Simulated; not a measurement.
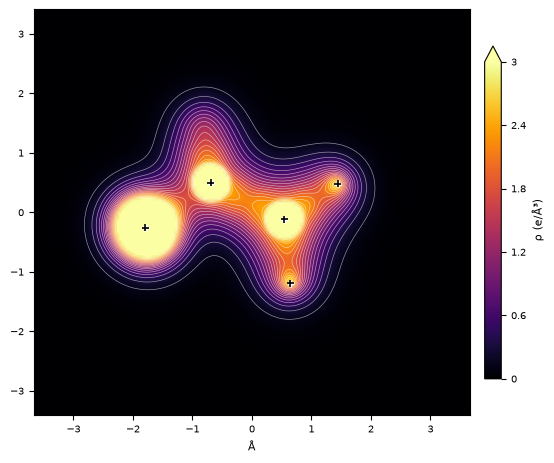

The total electron density on a plane through atoms (crosses mark nuclei in the plane).

Level of theory: RKS PBE0-D4/def2-TZVPP.

Candidates:
A. ClH$_{3}$NSi···Br
B. Br···C$_{2}$H$_{4}$F
C. CH$_{7}$AlO

> Which candidate gave the map?

Candidate B: Br···C$_{2}$H$_{4}$F on the plane of atoms H3, C2 and H4, which holds C, H and F. C–F (1.35 Å): ρ is about 2.3 e/Å³ halfway, with its minimum of 1.8 e/Å³ about 0.5 Å from C. C–C (1.39 Å): the density is about 2.2 e/Å³ at the midpoint.

Time and hardware: 3 timed runs behind this (PBE0-D4/def2-TZVPP) needed 2 to 3.1 s of wall time each, on 2 to 4 threads of Arm Neoverse V1 or Arm Neoverse V2. Shared hosts; development build.
